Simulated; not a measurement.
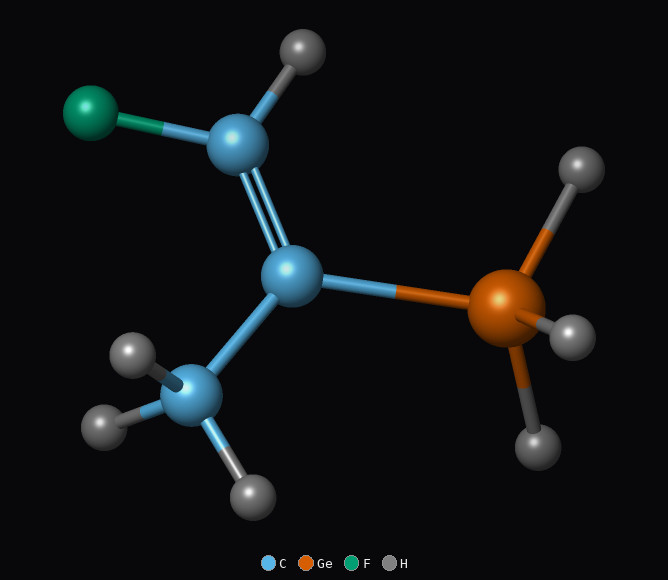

The geometry was computed by an optimisation with PBE-D4/def2-SVP. No frequency run is at hand to confirm it as a minimum.

Give the structural formula.

SMILES: C/[C]([GeH3])=C\F

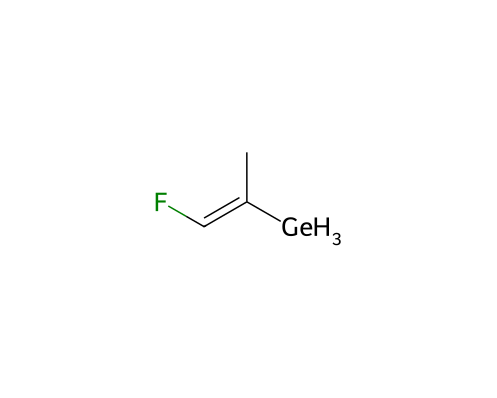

The calculation behind this (12 atoms in its input) took 13 s of wall time on 4 threads of Arm Neoverse V1. The host was shared, and the program was a development build.
